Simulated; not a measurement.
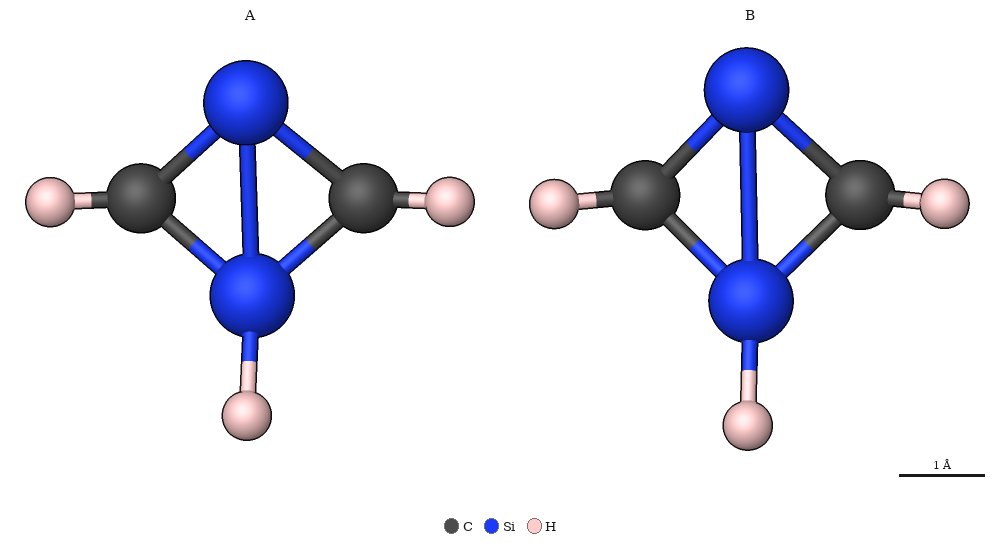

Two geometries of C2H3Si2 (charge −1), drawn at one scale. One is the start of a relaxation, the other its converged end. Style: ball-and-stick. Shown face on.

All numbers below come from RKS PBE0-D4/def2-TZVPD. Settings: force threshold 0.005 eV/Å; at most 200 steps.

Q: Which one is relaxed?

A: Structure A is the relaxed one. The largest move after the best rigid fit is that of a Si atom, 0.16 Å. By element the largest moves are Si 0.16 Å, H 0.15 Å, C 0.08 Å. Some distances before and after: Si–Si 2.542 → 2.370 Å, C–Si 1.806 → 1.762 Å, C–Si 1.896 → 1.858 Å, C–H 1.103 → 1.082 Å. Among the angles between lasting bonds that change: Si–Si–H 157.4° → 143.7°, Si–C–H 125.3° → 135.3°, Si–C–H 125.7° → 135.3°. The energy falls by 35.7 kJ/mol in 8 geometry steps. Largest force component: 2.3 eV/Å at the start, 0.0039 eV/Å at the end.

Timing: the PBE0-D4/def2-TZVPD relaxation behind this (7 atoms in its input) took 46 s of wall time on 2 threads of Arm Neoverse V1. The host was shared with other jobs. The program was a development build.
